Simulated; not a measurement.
# Te: one candidate structure

Where does Te go from the start given, alpha-gallium type (Cmce, No. 64)?

Computed with an electronic-structure code (DFT r2SCAN, scalar-relativistic, plane waves, PAW, unless a step's input says otherwise).

**1. The structure to begin with**

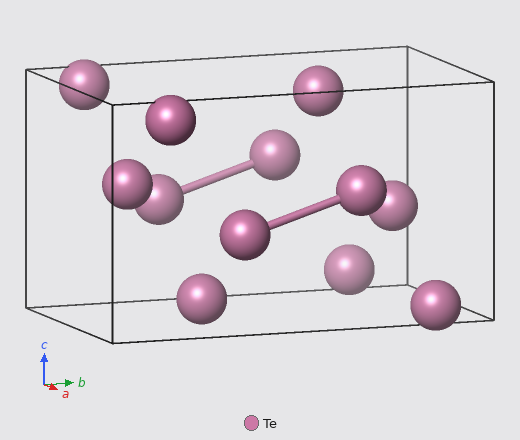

Start, viewed slightly off an axis; tellurium pink. The cell drawn here is the conventional one.

Structure file:

```
CELL_PARAMETERS angstrom
2.74610 -4.65414 0.00000
2.74610 4.65414 0.00000
0.00000 0.00000 5.49951
ATOMIC_POSITIONS crystal
Te 0.15250 0.84750 0.07850
Te 0.65250 0.34750 0.42150
Te 0.84750 0.15250 0.92150
Te 0.34750 0.65250 0.57850
```

**2. A first look at the start**

input.yaml reads:

```yaml
crystal:
  lattice:
    - [2.7461032007, -4.654135666, 0.0]
    - [2.7461032007, 4.654135666, 0.0]
    - [0.0, 0.0, 5.4995119722]
  atoms:
    - { symbol: Te, position: [0.1525, 0.8475, 0.0785] }
    - { symbol: Te, position: [0.6525, 0.3475, 0.4215] }
    - { symbol: Te, position: [0.8475, 0.1525, 0.9215] }
    - { symbol: Te, position: [0.3475, 0.6525, 0.5785] }
basis:
  ecutwfc: 500
kpoints:
  mp_grid: { grid: [4, 4, 4] }
hamiltonian:
  xc: r2scan
scf:
  occupations: { method: gaussian, width: 0.1 }
  lower_state_search: "off"
output:
  forces: true
  stress: true
  eigenvalues: true
```

The log of the run (excerpt; [...] marks lines left out):

```text
Warning: RAYON_NUM_THREADS=1 ignored (pool sized by the plan → 1); use --threads N
[...]
Pseudopotentials: kind: paw
Pseudopotential: Te, paw, valence charge 16, recommended cutoff 500 eV (meta_gga), Te.paw
Functional definition: r2SCAN
[...]
Crystal: 4 atoms, lattice volume = 140.576 Å³
Basis set: ecut = 500 eV, 3547 PW (Γ), exchange–correlation on 160×160×180 points (64 copies of the dense FFT grid, shifted against one another)
Bands: 39, of which v1, the nominal top of the filled ones, is band 32 counted from 1 (31 counted from 0)
Symmetry: 8 space group operations
Space group: Cmce (ITA 64), of the structure as read, at distance tolerance 5.2e-5 Å
k-points: 21 of 64
[...]
SCF converged after 6 iterations
Free energy (F): -27977.658379 eV
[...]
E sigma→0 (E₀):  -27977.646567 eV
Entropy (-TS):   -0.023623 eV (-5.906 meV/atom)
Fermi energy:    8.111405 eV
[...]
--- Forces (eV/Å), atoms counted from 1 ---
  atom   1  Te     0.00000000     0.68323376    -0.05783325
  atom   2  Te     0.00000000     0.68323376     0.05783325
  atom   3  Te     0.00000000    -0.68323376     0.05783325
  atom   4  Te     0.00000000    -0.68323376    -0.05783325
[...]
--- Stress (GPa, compression-positive) ---
       -1.701719       0.000000       0.000000
        0.000000      -1.311473       0.000000
        0.000000       0.000000       1.832783
  P = ⅓ Tr σ = -0.3935 GPa (-3.935 kbar)
--- Band table (eV; the first three rows and the last of 21) ---
[...]
```

It took 9.2 s on 1 thread of an x86-64 CPU, shared host; peak memory 0.78 GiB.

The probe gives pressure -0.4 GPa, largest force 0.69 eV/Å, gap on this mesh none (metal). Stress or forces are large, so a loose relaxation on a coarse mesh comes first.

(Continued in part 2 of 3.)
